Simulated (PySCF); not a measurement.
# C₄H₁₁OPSi: runs on many settings, part 2 of 2

PySCF 2.14.0. Atoms count from 0.

### Step 4. Excited states and response: B3LYP/def2-SVPD in tetrahydrofuran

Job settings and geometry (Å):

```
{"job": {"kind": "uv", "xc": "B3LYP", "basis": "def2-SVPD", "solvent": "tetrahydrofuran", "nstates": 3, "ntriplets": 5, "tda": false, "scf": {"aux": "def2-universal-jkfit", "conv": 1e-08}}, "charge": 0, "multiplicity": 1}
Si     2.605415     0.773275    -0.194936
P      0.774514     0.234224     0.978205
C      0.280563    -1.340241     0.107196
C     -1.211694    -1.584006     0.334812
O     -2.028504    -0.603605    -0.257530
C     -1.880748     0.668388     0.325193
C     -0.496849     1.276930     0.096079
H      2.411163     0.709788    -1.648257
H      3.655938    -0.168667     0.185235
H      2.970598     2.138597     0.176573
H      0.855255    -2.170518     0.522670
H      0.477746    -1.271726    -0.965797
H     -1.413867    -1.635458     1.417197
H     -1.515743    -2.527902    -0.126469
H     -2.649956     1.289306    -0.142693
H     -2.080814     0.609699     1.407519
H     -0.291967     1.318610    -0.976806
H     -0.469811     2.289622     0.503500
```

Level: TDDFT B3LYP/def2-SVPD, vertical, IEF-PCM tetrahydrofuran (non-equilibrium linear response), core orbitals frozen in the response.

The log of the run:

```text
final grid: 138984 points
cycle   1  E = -864.7249186387  dE =  6.080e-01  |g| = 5.751e-01  |ddm| = 6.034e+00
cycle   2  E = -864.6366694471  dE =  8.825e-02  |g| = 8.887e-01  |ddm| = 1.732e+00
cycle   3  E = -864.7932523623  dE = -1.566e-01  |g| = 8.532e-02  |ddm| = 9.721e-01
cycle   4  E = -864.7944301525  dE = -1.178e-03  |g| = 3.751e-02  |ddm| = 1.576e-01
cycle   5  E = -864.7947506925  dE = -3.205e-04  |g| = 1.034e-02  |ddm| = 5.830e-02
cycle   6  E = -864.7947769471  dE = -2.625e-05  |g| = 1.818e-03  |ddm| = 2.240e-02
cycle   7  E = -864.7947777744  dE = -8.273e-07  |g| = 5.222e-04  |ddm| = 3.932e-03
cycle   8  E = -864.7947778461  dE = -7.174e-08  |g| = 6.109e-05  |ddm| = 1.014e-03
cycle   9  E = -864.7947778474  dE = -1.257e-09  |g| = 1.102e-05  |ddm| = 3.733e-04
converged SCF energy = -864.7947778474

Static polarisability (au): isotropic 141.389, principal 125.649 135.635 162.882

Singlet excitations
state   eV       nm        f      main configurations
  1   5.7960    213.9   0.02489   H->L+1 0.98
  2   5.8695    211.2   0.18877   H->L 0.91
  3   6.2215    199.3   0.07209   H->L+2 0.88

Triplet excitations (Tamm-Dancoff, eV): 5.0329 5.1748 5.9316 6.3278 6.3783
```

Wall time 30 s (1 thread of Intel Xeon 6975P-C, shared host); peak memory 1 GiB.

The orbitals next to the gap, with their largest atomic shares:

| orbital | eV | atoms |
| --- | --- | --- |
| HOMO−3 | -8.41 | P1 21 %, C6 18 %, C2 18 % |
| HOMO−2 | -8.17 | O4 26 %, P1 15 %, Si0 10 % |
| HOMO−1 | -7.18 | O4 46 %, C2 9 %, C6 9 % |
| HOMO | -6.49 | P1 59 %, Si0 11 %, C2 9 % |
| LUMO | 0.14 | Si0 28 %, P1 22 %, H7 12 % |
| LUMO+1 | 0.39 | P1 31 %, Si0 17 %, C2 10 % |
| LUMO+2 | 0.52 | Si0 41 %, H7 9 %, H8 8 % |

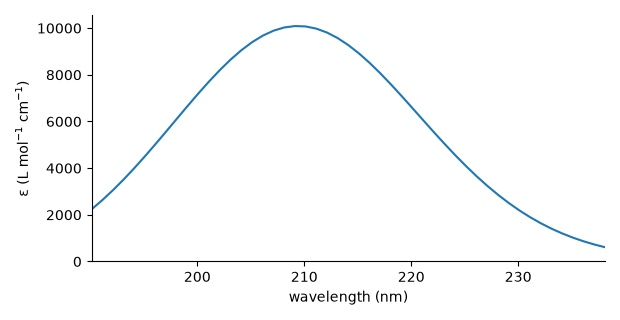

Absorption spectrum: each of the 3 states is a Gaussian band of 0.4 eV half-width at 1/e. Beyond the last state computed it falls off for lack of states.

Further results of this job:

| property | computed |
| --- | --- |
| dipole moment (D) | 0.42 |
| polarisability (Å³) | 20.95 |
| HOMO–LUMO gap (eV) | 6.63 |
| −ε(HOMO) (eV) | 6.49 |

### Step 5. Shielding tensors: M06-2X/pcSseg-1

Same as in step 4 but for these lines:

```diff
@@ -1,2 +1,2 @@
-{"job": {"kind": "uv", "xc": "B3LYP", "basis": "def2-SVPD", "solvent": "tetrahydrofuran", "nstates": 3, "ntriplets": 5, "tda": false, "scf": {"aux": "def2-universal-jkfit", "conv": 1e-08}}, "charge": 0, "multiplicity": 1}
+{"job": {"kind": "nmr", "xc": "M06-2X", "basis": "pcSseg-1", "pop": false, "scf": {"aux": "cc-pvdz-ri", "max_cycle": 91}}, "charge": 0, "multiplicity": 1}
 Si     2.605415     0.773275    -0.194936
```

Level: M06-2X/pcSseg-1.

The log of the run:

```text
NotImplementedError: meta-GGA GIAO
```

Run time: 14 s. Hardware: 1 thread of Intel Xeon 6975P-C, shared host; peak memory 0.72 GiB.

Why it failed: This response code has no terms for the kinetic-energy density, so it refuses meta-GGA functionals here. The remedy is to take a GGA or a hybrid, or another code.

### Step 6. J couplings: PBE0/pcSseg-1

Same as in step 5 but for these lines:

```diff
@@ -1,2 +1,2 @@
-{"job": {"kind": "nmr", "xc": "M06-2X", "basis": "pcSseg-1", "pop": false, "scf": {"aux": "cc-pvdz-ri", "max_cycle": 91}}, "charge": 0, "multiplicity": 1}
+{"job": {"kind": "j", "xc": "PBE0", "basis": "pcSseg-1"}, "charge": 0, "multiplicity": 1}
 Si     2.605415     0.773275    -0.194936
```

Method: PBE0/pcSseg-1 indirect spin-spin coupling, non-relativistic, gas phase.

The log of the run:

```text
coarse grid: 15504 points
cycle   1  E = -864.4093808504  dE =  7.014e-01  |g| = 5.489e-01  |ddm| = 3.770e+00
cycle   2  E = -864.3581080104  dE =  5.127e-02  |g| = 7.671e-01  |ddm| = 1.242e+00
cycle   3  E = -864.4683562744  dE = -1.102e-01  |g| = 7.329e-02  |ddm| = 8.400e-01
cycle   4  E = -864.4692131879  dE = -8.569e-04  |g| = 2.836e-02  |ddm| = 8.147e-02
cycle   5  E = -864.4693893969  dE = -1.762e-04  |g| = 9.216e-03  |ddm| = 3.292e-02
cycle   6  E = -864.4694095753  dE = -2.018e-05  |g| = 1.770e-03  |ddm| = 1.163e-02
cycle   7  E = -864.4694103619  dE = -7.866e-07  |g| = 4.090e-04  |ddm| = 2.489e-03
final grid: 138984 points
cycle   8  E = -864.5238426749  dE = -3.820e-05  |g| = 1.121e-02  |ddm| = 3.169e-02
cycle   9  E = -864.5238139569  dE =  2.872e-05  |g| = 1.662e-02  |ddm| = 1.926e-02
cycle  10  E = -864.5238678001  dE = -5.384e-05  |g| = 9.993e-04  |ddm| = 1.217e-02
cycle  11  E = -864.5238680102  dE = -2.101e-07  |g| = 2.562e-04  |ddm| = 1.273e-03
cycle  12  E = -864.5238680238  dE = -1.362e-08  |g| = 8.339e-05  |ddm| = 3.902e-04
cycle  13  E = -864.5238680256  dE = -1.796e-09  |g| = 2.199e-05  |ddm| = 1.369e-04
cycle  14  E = -864.5238680257  dE = -1.176e-10  |g| = 4.634e-06  |ddm| = 2.882e-05
converged SCF energy = -864.5238680257

Indirect spin-spin couplings (Hz)
  i      j    bonds     total        FC       PSO       DSO        SD
  0 Si   1 P    1     42.480    42.680     9.338    -0.094    -9.444
  0 Si   2 C    2      1.649     1.378     0.215    -0.016     0.072
  0 Si   3 C    3     -4.534    -4.532    -0.039     0.035     0.001
  0 Si   4 O    4      0.657     0.669     0.015    -0.018    -0.010
  0 Si   5 C    3     -4.535    -4.533    -0.039     0.035     0.001
  0 Si   6 C    2      1.656     1.385     0.215    -0.016     0.072
  0 Si   7 H    1   -192.027  -192.084     0.624    -0.221    -0.345
  0 Si   8 H    1   -195.890  -195.930     0.600    -0.208    -0.352
  0 Si   9 H    1   -195.915  -195.954     0.599    -0.208    -0.352
  0 Si  10 H    3      0.382     0.253     0.051     0.026     0.052
  0 Si  11 H    3     -5.200    -5.240     0.126    -0.155     0.069
  0 Si  12 H    4      0.324     0.354    -0.141     0.189    -0.078
  0 Si  13 H    4     -1.603    -1.645    -0.148     0.171     0.019
  0 Si  14 H    4     -1.601    -1.642    -0.148     0.171     0.019
  0 Si  15 H    4      0.323     0.353    -0.141     0.189    -0.078
  0 Si  16 H    3     -5.205    -5.245     0.126    -0.155     0.069
  0 Si  17 H    3      0.383     0.253     0.051     0.026     0.052
  1 P    2 C    1      3.280    -4.420     0.188     0.264     7.248
  1 P    3 C    2      3.860     4.176    -0.205     0.068    -0.179
  1 P    4 O    3     -5.200    -5.484     0.309     0.004    -0.029
  1 P    5 C    2      3.871     4.188    -0.205     0.068    -0.179
  1 P    6 C    1      3.242    -4.457     0.188     0.264     7.247
  1 P    7 H    2      0.008     0.135     0.070    -0.276     0.080
  1 P    8 H    2     19.864    20.257    -0.321    -0.146     0.074
  1 P    9 H    2     19.888    20.281    -0.322    -0.146     0.074
  1 P   10 H    2      6.870     6.517    -0.047    -0.018     0.418
  1 P   11 H    2     -8.702    -7.932    -0.394    -0.029    -0.347
  1 P   12 H    3      5.752     5.737    -0.069     0.258    -0.174
  1 P   13 H    3     21.301    21.315     0.400    -0.544     0.130
  1 P   14 H    3     21.296    21.311     0.400    -0.545     0.130
  1 P   15 H    3      5.767     5.753    -0.069     0.258    -0.175
  1 P   16 H    2     -8.696    -7.927    -0.393    -0.029    -0.347
  1 P   17 H    2      6.902     6.549    -0.047    -0.018     0.418
  2 C    3 C    1     47.488    47.948    -0.732     0.272         -
  2 C    4 O    2     -1.548    -1.679     0.148    -0.017         -
  2 C    5 C    3      1.376     1.415    -0.059     0.020         -
  2 C    6 C    2     -0.669    -0.696    -0.029     0.056         -
  2 C    7 H    3      2.663     2.637    -0.093     0.119         -
  2 C    8 H    3      0.075     0.079    -0.056     0.052         -
  2 C    9 H    3      6.324     6.574     0.091    -0.340         -
  2 C   10 H    1    144.117   141.992     1.115     1.010         -
  2 C   11 H    1    148.233   146.167     0.971     1.095         -
  2 C   12 H    2      0.020     0.016    -0.033     0.036         -
  2 C   13 H    2     -1.479    -1.437    -0.012    -0.031         -
  2 C   14 H    4     -0.938    -0.864     0.282    -0.357         -
  2 C   15 H    4      0.659     0.657     0.089    -0.087         -
  2 C   16 H    3      1.555     1.428    -0.055     0.182         -
  2 C   17 H    3      5.020     5.159     0.250    -0.389         -
  3 C    4 O    1     13.178    13.452    -0.130    -0.144         -
  3 C    5 C    2     -2.823    -2.531    -0.294     0.001         -
  3 C    6 C    3      1.371     1.410    -0.059     0.020         -
  3 C    7 H    4     -0.159    -0.129     0.068    -0.098         -
  3 C    8 H    4     -0.337    -0.261     0.082    -0.157         -
  3 C    9 H    4      1.277     1.408     0.131    -0.262         -
  3 C   10 H    2     -2.097    -2.180     0.045     0.038         -
  3 C   11 H    2     -4.784    -4.797    -0.051     0.064         -
  3 C   12 H    1    154.308   152.992     0.179     1.138         -
  3 C   13 H    1    159.388   158.157     0.181     1.050         -
  3 C   14 H    3      7.817     7.931     0.448    -0.562         -
  3 C   15 H    3      3.034     2.972    -0.057     0.118         -
  3 C   17 H    4     -0.174    -0.075     0.257    -0.356         -
  4 O    5 C    1     13.177    13.452    -0.132    -0.144         -
  4 O    6 C    2     -1.542    -1.672     0.148    -0.017         -
  4 O   10 H    3     -3.509    -3.716    -0.019     0.226         -
  4 O   11 H    3     -0.729    -0.593    -0.065    -0.071         -
  4 O   12 H    2     -2.202    -1.737    -0.533     0.068         -
  4 O   13 H    2    -11.045   -10.492    -0.561     0.008         -
  4 O   14 H    2    -11.038   -10.485    -0.561     0.008         -
  4 O   15 H    2     -2.201    -1.736    -0.534     0.069         -
  4 O   16 H    3     -0.729    -0.593    -0.065    -0.071         -
  4 O   17 H    3     -3.509    -3.716    -0.019     0.226         -
  5 C    6 C    1     47.488    47.948    -0.733     0.272         -
  5 C    7 H    4     -0.160    -0.130     0.068    -0.098         -
  5 C    8 H    4      1.277     1.408     0.131    -0.262         -
  5 C    9 H    4     -0.339    -0.264     0.082    -0.157         -
  5 C   10 H    4     -0.174    -0.074     0.257    -0.356         -
  5 C   12 H    3      3.033     2.972    -0.057     0.118         -
  5 C   13 H    3      7.819     7.933     0.448    -0.562         -
  5 C   14 H    1    159.390   158.159     0.181     1.050         -
  5 C   15 H    1    154.288   152.971     0.179     1.138         -
  5 C   16 H    2     -4.793    -4.805    -0.051     0.064         -
  5 C   17 H    2     -2.102    -2.186     0.045     0.038         -
  6 C    7 H    3      2.668     2.642    -0.093     0.119         -
  6 C    8 H    3      6.319     6.568     0.091    -0.340         -
  6 C    9 H    3      0.069     0.074    -0.056     0.052         -
  6 C   10 H    3      5.020     5.159     0.250    -0.389         -
  6 C   11 H    3      1.554     1.426    -0.055     0.182         -
  6 C   12 H    4      0.660     0.658     0.089    -0.087         -
  6 C   13 H    4     -0.938    -0.864     0.282    -0.357         -
  6 C   14 H    2     -1.470    -1.428    -0.011    -0.031         -
  6 C   15 H    2      0.021     0.018    -0.033     0.036         -
  6 C   16 H    1    148.221   146.154     0.971     1.096         -
  6 C   17 H    1    144.121   141.996     1.115     1.010         -
  7 H    8 H    2     -1.048     0.061     0.824    -1.932         -
  7 H    9 H    2     -1.044     0.065     0.825    -1.934         -
  7 H   10 H    4     -0.309    -0.176     0.261    -0.395         -
  7 H   11 H    4      0.607    -0.007    -1.186     1.800         -
  7 H   13 H    5     -0.193    -0.115     0.403    -0.480         -
  7 H   14 H    5     -0.193    -0.116     0.403    -0.480         -
  7 H   16 H    4      0.603    -0.011    -1.187     1.800         -
  7 H   17 H    4     -0.310    -0.177     0.261    -0.394         -
  8 H    9 H    2     -5.467    -4.248     0.932    -2.152         -
  8 H   10 H    4      0.182    -0.054    -0.449     0.685         -
  8 H   11 H    4     -0.261    -0.201    -0.172     0.113         -
  8 H   12 H    5     -0.242     0.012     0.395    -0.649         -
  8 H   13 H    5     -0.346    -0.176     0.464    -0.633         -
  8 H   14 H    5      0.419     0.823     0.694    -1.098         -
  8 H   15 H    5     -0.559    -0.125     0.531    -0.965         -
  8 H   16 H    4     -0.704     0.060     0.440    -1.204         -
  8 H   17 H    4     -1.167    -0.432     0.622    -1.357         -
  9 H   10 H    4     -1.167    -0.432     0.622    -1.357         -
  9 H   11 H    4     -0.702     0.062     0.440    -1.204         -
  9 H   12 H    5     -0.560    -0.125     0.531    -0.965         -
  9 H   13 H    5      0.419     0.823     0.694    -1.098         -
  9 H   14 H    5     -0.346    -0.176     0.464    -0.634         -
  9 H   15 H    5     -0.242     0.012     0.394    -0.649         -
  9 H   16 H    4     -0.263    -0.203    -0.172     0.111         -
  9 H   17 H    4      0.178    -0.058    -0.449     0.685         -
 10 H   11 H    2    -12.935   -13.322     2.115    -1.727         -
 10 H   12 H    3      0.672     0.491     0.164     0.017         -
 10 H   13 H    3      2.483     2.360     0.192    -0.070         -
 10 H   14 H    5      0.231     0.559     1.465    -1.793         -
 10 H   15 H    5     -0.274    -0.044     0.846    -1.077         -
 10 H   16 H    4     -0.818    -0.521     1.048    -1.344         -
 10 H   17 H    4      1.414     1.951     1.359    -1.896         -
 11 H   12 H    3      9.978    10.243     2.193    -2.458         -
 11 H   13 H    3      2.522     2.394     0.174    -0.045         -
 11 H   15 H    5     -0.320    -0.058     1.185    -1.447         -
 11 H   16 H    4      0.325    -0.166    -1.373     1.864         -
 11 H   17 H    4     -0.819    -0.522     1.048    -1.344         -
 12 H   13 H    2    -12.304   -12.320     1.860    -1.844         -
 12 H   14 H    4     -0.624    -0.393     1.398    -1.629         -
 12 H   15 H    4      0.430    -0.046    -1.728     2.204         -
 12 H   16 H    5     -0.320    -0.058     1.185    -1.447         -
 12 H   17 H    5     -0.274    -0.043     0.846    -1.076         -
 13 H   14 H    4     -0.278    -0.030     1.713    -1.961         -
 13 H   15 H    4     -0.624    -0.393     1.398    -1.629         -
 13 H   17 H    5      0.232     0.560     1.465    -1.793         -
 14 H   15 H    2    -12.315   -12.331     1.859    -1.843         -
 14 H   16 H    3      2.524     2.396     0.174    -0.046         -
 14 H   17 H    3      2.484     2.361     0.193    -0.070         -
 15 H   16 H    3      9.975    10.240     2.194    -2.459         -
 15 H   17 H    3      0.672     0.491     0.164     0.017         -
 16 H   17 H    2    -12.935   -13.322     2.115    -1.727         -
```

It took 37 s on 1 thread of Intel Xeon 6975P-C, shared host; peak memory 0.95 GiB.

The basis is not made for couplings: without tight functions at the nuclei these values are rough.

This run: J(Si0,H7) -194.6 Hz, J(C3,H12) 156.8 Hz, J(C2,H10) 146.2 Hz (means over like pairs).

### Step 7. Run by run: spin-spin couplings

Couplings (Hz), each a mean over the pairs like the one named, with basis size and wall time:

| run | Si0–H7 | C3–H12 | C2–H10 | Si0–P1 | C2–C3 | C3–O4 | P1–C2 | functions | time |
| --- | --- | --- | --- | --- | --- | --- | --- | --- | --- |
| PBE0/6-311G** | -172.5 | 131.5 | 124.0 | 80.1 | 32.8 | 23.2 | -28.0 | 208 | 45 s |
| PBE0/pcSseg-1 | -194.6 | 156.8 | 146.2 | 42.5 | 47.5 | 13.2 | 3.3 | 188 | 37 s |

### Step 8. What came out

This closing draws on all 2 parts.

| quantity | value |
| --- | --- |
| largest coupling of the table (PBE0/6-311G**) | ¹J(Si,H) Si0–H7, -172.5 Hz (mean over like pairs) |
| ¹³C shifts against TMS (WP04/pcSseg-1, means over atoms taken as alike) | 73.7, 25.8 ppm |
| ¹H shifts against TMS (WP04/pcSseg-1, means over atoms taken as alike) | 3.84, 3.30, 1.54 ppm |
| ²⁹Si shifts against TMS (WP04/pcSseg-1) | -64.5 ppm |
| ³¹P shifts against PH3 (WP04/pcSseg-1) | 145.6 ppm |
| ¹⁷O shifts against H2O (WP04/pcSseg-1) | 52.3 ppm |
| potential on the surface of density 0.002 e/bohr³, 1st and 99th percentile | -1.52 V and 1.00 V |
| lowest singlet (B3LYP/def2-SVPD) | 5.80 eV (214 nm), f = 0.025 |
| brightest single state of those computed | state 2, 5.87 eV, f = 0.189 |
| lowest triplet | 5.03 eV |
| range of J(Si0,H7), mean over like pairs | -194.6 to -172.5 Hz |
| property runs in this session | 5, of which 1 failed and 0 gave unsound results |

**Reading.** Single values in the summary come from the first sound run of each kind (PBE0/6-311G**; WP04/pcSseg-1; B3LYP/def2-SVPD), which need not be the best level. In the run at PBE0/6-311G**, the largest coupling of the table is Si0–H7 (mean over like pairs), -172.5 Hz, of which the Fermi-contact term gives -172.8 Hz. Couplings across rotatable bonds belong to this one conformer; where others are populated, the observed values are averages. The most deshielded hydrogen is H12, H13, H14, H15 (mean) (hydrogen on an sp3 CH2 bonded to O), at 3.84 ppm: its carbon carries O, an electronegative neighbour. By nearest atom (WP04/pcSseg-1), the HOMO sits on P1 66 %; Si0 9 % and the LUMO on P1 26 %; Si0 18 %. The lowest singlet, at 5.80 eV, is HOMO→LUMO+1 0.98 and is weak; of the 3 states computed, the strongest absorption comes from state 2 at 5.87 eV. The lowest triplet lies 0.76 eV below the lowest singlet (triplets in Tamm-Dancoff, singlets in full TDDFT). The coupling Si0–H7, as a mean over pairs of its kind, runs from -194.6 Hz (PBE0/pcSseg-1) to -172.5 Hz (PBE0/6-311G**). Couplings from bases without tight functions are rough.
